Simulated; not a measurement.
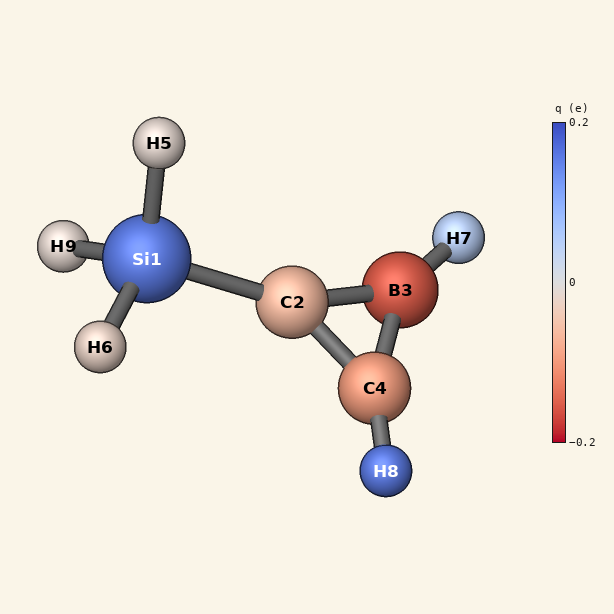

Atoms are coloured by their Mulliken charges. The geometry was computed by an optimisation with PBE0-D4/def2-TZVP. No frequency run is at hand to confirm it as a minimum. Level of theory: RKS PBE0-D4/def2-TZVP.

List the Mulliken charges.

```json
{"atom": "Si1", "value (e)": "0.15"}
{"atom": "C2", "value (e)": "−0.06"}
{"atom": "B3", "value (e)": "−0.15"}
{"atom": "C4", "value (e)": "−0.09"}
{"atom": "H5", "value (e)": "−0.01"}
{"atom": "H6", "value (e)": "−0.02"}
{"atom": "H7", "value (e)": "0.05"}
{"atom": "H8", "value (e)": "0.15"}
{"atom": "H9", "value (e)": "−0.01"}
```

Mulliken values depend strongly on the basis set and can even reverse the polarity of a bond.

The PBE0-D4/def2-TZVP run behind this (9 atoms in its input) took 50 s of wall time on 2 threads of Arm Neoverse V1. The host was shared, so the time is rough. The program was a development build.
